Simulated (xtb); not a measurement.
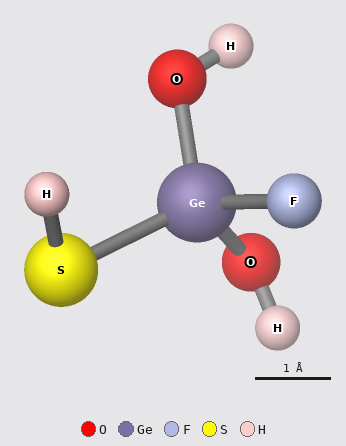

Fig. 1: The starting structure (ball-and-stick view, seen at a tilt). Sticks mark near contacts. Bond lengths as drawn: F–Ge 1.78 Å, Ge–O 1.72 Å, Ge–S 2.19 Å, H–O 0.96 Å and H–S 1.33 Å.

**Run report: GeH3SO2F, molecular dynamics (part 1 of 3)**

The run: molecular dynamics of GeH3SO2F. Method and program: GFN1-xTB, ALPB solvent acetone (xtb 6.7.1).

The geometry was optimised with GFN2-xTB.

### The program's output
```
* xtb version 6.7.1
   ID    Z sym.   atoms
    1    8 O      1, 3
    2   32 Ge     2
    3    9 F      4
    4   16 S      5
    5    1 H      6-8

           -------------------------------------------------
          |                Calculation Setup                |
           -------------------------------------------------

          program call               : xtb mol.sdf --omd --alpb acetone --input xcontrol --gfn 1
          coordinate file            : mol.sdf
          omp threads                :                     1

           -------------------------------------------------
          |                 G F N 1 - x T B                 |
           -------------------------------------------------

      * Hamiltonian:
        H0-scaling (s, p, d)           1.850000    2.250000    2.000000
        zeta-weighting                 0.000000
      * Dispersion:
        s8                             2.400000
        a1                             0.630000
        a2                             5.000000
        s9                             0.000000
      * Repulsion:
        kExp                           1.500000
        rExp                           1.000000
      * Coulomb:
        alpha                          2.000000
        third order                    atomic
        anisotropic                    false
      * Halogen bond correction:
        rad-scale                      1.300000
        damping                        0.440000

      * Solvation model:               ALPB
        Solvent                        acetone
        Parameter file                 internal GFN1-xTB/ALPB
        Dielectric constant                2.0700E+01
        Reference state                gsolv [1 M gas/solution]
        Free energy shift                  1.3295E-02 Eh       8.3427E+00 kcal/mol
        Temperature                        1.0000E+02 K
        Density                            7.9000E-01 kg/L
        Solvent mass                       5.8080E+01 g/mol
        Interaction kernel             P16
        Born radius scaling (c1)           2.0185E+00
        Born radii integrator          GBOBC
        Born offset                        0.0000E+00 a0       0.0000E+00 AA
        H-bond correction              true
        Ion screening                  false
        Surface tension                    1.0000E-05 Eh       1.5569E+01 dyn/cm
        Grid points                               230 per atom

          ...................................................
          :                      SETUP                      :
          :.................................................:
          :  # basis functions                  38          :
          :  # atomic orbitals                  36          :
          :  # shells                           18          :
          :  # electrons                        32          :
          :  # halogen bonds                     0          :
          :  max. iterations                   250          :
          :  Hamiltonian                  GFN1-xTB          :
          :  restarted?                      false          :
          :  GBSA solvation                   true          :
          :  PC potential                    false          :
          :  electronic temp.          300.0000000     K    :
          :  accuracy                    1.0000000          :
          :  -> integral cutoff          0.2500000E+02      :
          :  -> integral neglect         0.1000000E-07      :
          :  -> SCF convergence          0.1000000E-05 Eh   :
          :  -> wf. convergence          0.2000000E-04 e    :
          :  Broyden damping             0.4000000          :
          :  net charge                          0          :
          :  unpaired electrons                  0          :
          ...................................................

 iter      E             dE          RMSdq      gap      omega  full diag
   1    -21.6025433 -0.216025E+02  0.592E+00    5.62       0.0  T
   2    -21.4186370  0.183906E+00  0.465E+00    7.34       1.0  T
   3    -21.4111397  0.749735E-02  0.393E+00    5.76       1.0  T
   4    -21.6920516 -0.280912E+00  0.919E-01    6.47       1.0  T
   5    -21.7155728 -0.235213E-01  0.177E-01    6.32       1.0  T
   6    -21.7156014 -0.285294E-04  0.795E-02    6.35       1.0  T
   7    -21.7156333 -0.319359E-04  0.340E-02    6.34       1.0  T
   8    -21.7156478 -0.145330E-04  0.134E-02    6.34       2.6  T
   9    -21.7156512 -0.333082E-05  0.214E-03    6.34      16.5  T
  10    -21.7156512 -0.647933E-07  0.599E-04    6.34      59.0  T
  11    -21.7156512 -0.466082E-08  0.725E-05    6.34     487.8  T
  12    -21.7156512 -0.112411E-09  0.500E-06    6.34    7077.2  T

   *** convergence criteria satisfied after 12 iterations ***

         #    Occupation            Energy/Eh            Energy/eV
      -------------------------------------------------------------
         1        2.0000           -0.8755735             -23.8256
       ...           ...                  ...                  ...
        10        2.0000           -0.5223227             -14.2131
        11        2.0000           -0.5181485             -14.0995
        12        2.0000           -0.5052144             -13.7476
        13        2.0000           -0.4869741             -13.2512
        14        2.0000           -0.4866879             -13.2435
        15        2.0000           -0.4704577             -12.8018
        16        2.0000           -0.4437571             -12.0752 (HOMO)
        17                         -0.2109105              -5.7392 (LUMO)
        18                         -0.1667916              -4.5386
        19                         -0.1350789              -3.6757
        20                         -0.1299282              -3.5355
        21                         -0.1161494              -3.1606
       ...                                ...                  ...
        36                          0.5182681              14.1028
      -------------------------------------------------------------
                  HL-Gap            0.2328466 Eh            6.3361 eV
             Fermi-level           -0.3273338 Eh           -8.9072 eV

 SCC (total)                   0 d,  0 h,  0 min,  0.016 sec
 SCC setup                      ...        0 min,  0.000 sec (  2.110%)
 Dispersion                     ...        0 min,  0.000 sec (  0.264%)
 classical contributions        ...        0 min,  0.000 sec (  0.081%)
 integral evaluation            ...        0 min,  0.004 sec ( 24.696%)
 iterations                     ...        0 min,  0.005 sec ( 32.082%)
 molecular gradient             ...        0 min,  0.006 sec ( 39.455%)
 printout                       ...        0 min,  0.000 sec (  1.211%)

         :::::::::::::::::::::::::::::::::::::::::::::::::::::
         ::                     SUMMARY                     ::
         :::::::::::::::::::::::::::::::::::::::::::::::::::::
         :: total energy             -21.643119277330 Eh    ::
         :: total w/o Gsasa/hb       -21.621219967504 Eh    ::
         :: gradient norm              0.031600870739 Eh/a0 ::
         :: HOMO-LUMO gap              6.336078751488 eV    ::
         ::.................................................::
         :: SCC energy               -21.715651237581 Eh    ::
         :: -> electrostatic           0.140407721759 Eh    ::
         :: -> Gsolv                  -0.029998468247 Eh    ::
         ::    -> Gelec               -0.008099158421 Eh    ::
         ::    -> Gsasa               -0.016878735499 Eh    ::
         ::    -> Ghb                 -0.018315525004 Eh    ::
         ::    -> Gshift               0.013294950677 Eh    ::
         :: repulsion energy           0.075029214649 Eh    ::
         :: dispersion energy         -0.002497254398 Eh    ::
         :: halogen bond corr.         0.000000000000 Eh    ::
         :: add. restraining           0.000000000000 Eh    ::
         :: total charge              -0.000000000000 e     ::
         :::::::::::::::::::::::::::::::::::::::::::::::::::::

      -----------------------------------------------------------
     |                   =====================                   |
     |                        A N C O P T                        |
     |                   =====================                   |
     |               Approximate Normal Coordinate               |
     |                Rational Function Optimizer                |
      -----------------------------------------------------------
      -----------------------------------------------------------
     |                   =====================                   |
     |                        A N C O P T                        |
     |                   =====================                   |
     |               Approximate Normal Coordinate               |
     |                Rational Function Optimizer                |
      -----------------------------------------------------------

          ...................................................
          :                      SETUP                      :
          :.................................................:
          :   optimization level             loose          :
          :   max. optcycles                   200          :
          :   ANC micro-cycles                  20          :
          :   degrees of freedom                18          :
          :.................................................:
          :   RF solver                   davidson          :
          :   write xtbopt.log                true          :
          :   linear?                        false          :
          :   energy convergence         0.5000000E-04 Eh   :
          :   grad. convergence          0.4000000E-02 Eh/α :
          :   maxmium RF displ.          1.0000000          :
          :   Hlow (freq-cutoff)         0.1000000E-01      :
          :   Hmax (freq-cutoff)         5.0000000          :
          :   S6 in model hess.         20.0000000          :
          ...................................................

generating ANC from exact Hessian ...
Using Lindh-Hessian (1995)
 Shifting diagonal of input Hessian by    8.3940197483696865E-003
 Lowest  eigenvalues of input Hessian
    0.000000    0.000000    0.000000    0.000000    0.000000    0.000000
    0.010000    0.010087    0.013830    0.017147    0.027813    0.033456
    0.038672    0.071289    0.091262    0.112780    0.204379    0.272847
 Highest eigenvalues
    0.749849    0.846942    1.049461    1.073613    1.422831    1.538986

........................................................................
.............................. CYCLE    1 ..............................
........................................................................

 iter      E             dE          RMSdq      gap      omega  full diag
   1    -21.7156512 -0.217157E+02  0.116E-06    6.34       0.0  T
   2    -21.7156512  0.568434E-13  0.192E-06    6.34   18435.7  T
   3    -21.7156512 -0.113687E-12  0.272E-07    6.34  100000.0  T
     SCC iter.                  ...        0 min,  0.002 sec
     gradient                   ...        0 min,  0.006 sec
 * total energy  :   -21.6431193 Eh     change       -0.2629008E-12 Eh
   gradient norm :     0.0315989 Eh/α   predicted     0.0000000E+00 (-100.00%)
   displ. norm   :     0.2133269 α      lambda       -0.3839232E-02
   maximum displ.:     0.0961066 α      in ANC's #10, #6, #8, ...

........................................................................
.............................. CYCLE    2 ..............................
........................................................................

 iter      E             dE          RMSdq      gap      omega  full diag
   1    -21.7232522 -0.217233E+02  0.109E-01    6.90       0.0  T
   2    -21.7232203  0.319776E-04  0.889E-02    6.91       1.0  T
   3    -21.7232908 -0.705027E-04  0.707E-02    6.94       1.0  T
   4    -21.7233797 -0.889269E-04  0.254E-02    6.92       1.4  T
   5    -21.7233805 -0.829448E-06  0.307E-03    6.92      11.5  T
   6    -21.7233806 -0.572935E-07  0.567E-04    6.92      62.3  T
   7    -21.7233806  0.983249E-10  0.174E-04    6.92     203.2  T
   8    -21.7233806 -0.536062E-09  0.228E-05    6.92    1547.9  T
     SCC iter.                  ...        0 min,  0.003 sec
     gradient                   ...        0 min,  0.007 sec
 * total energy  :   -21.6436678 Eh     change       -0.5485330E-03 Eh
   gradient norm :     0.0276294 Eh/α   predicted    -0.2006974E-02 ( 265.88%)
   displ. norm   :     0.1345847 α      lambda       -0.2033141E-02
   maximum displ.:     0.0806648 α      in ANC's #3, #1, #10, ...

........................................................................
.............................. CYCLE    3 ..............................
........................................................................
```

The xtb run behind this (8 atoms in its input) took 2 s (wall time) on one thread of Intel Xeon Platinum 8488C (Sapphire Rapids). The command was `xtb mol.sdf --omd --alpb acetone --input xcontrol --gfn 1 | tee run.log`. The host was shared with other jobs.
